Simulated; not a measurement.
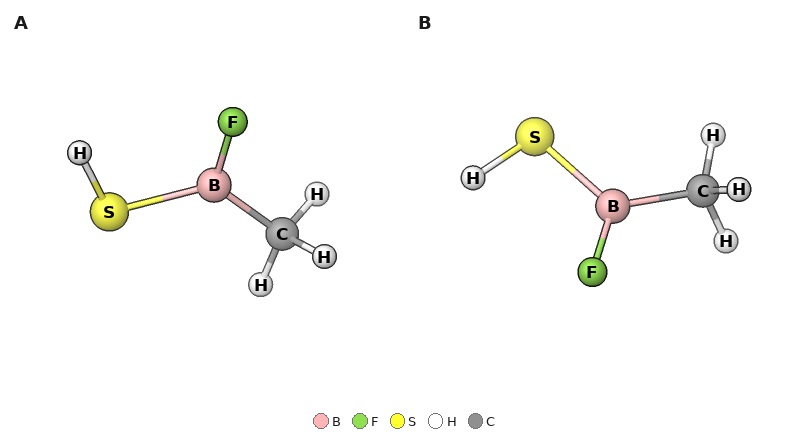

Distant atoms are faded towards the background colour. The computed structure is the end point of a PBE0-D4/def2-TZVP optimisation.

How are A and B related: the same structure turned, mirror images, conformers, diastereomers or constitutional isomers?

They are the same structure, CH4BFS, seen from two directions. With point group Cs it is achiral, so its mirror image would be the same too.

Run time: the PBE0-D4/def2-TZVP run behind this (8 atoms in its input) took 33 s on 2 threads of Arm Neoverse V2. The host was shared, so the time is rough. The program was a development build.
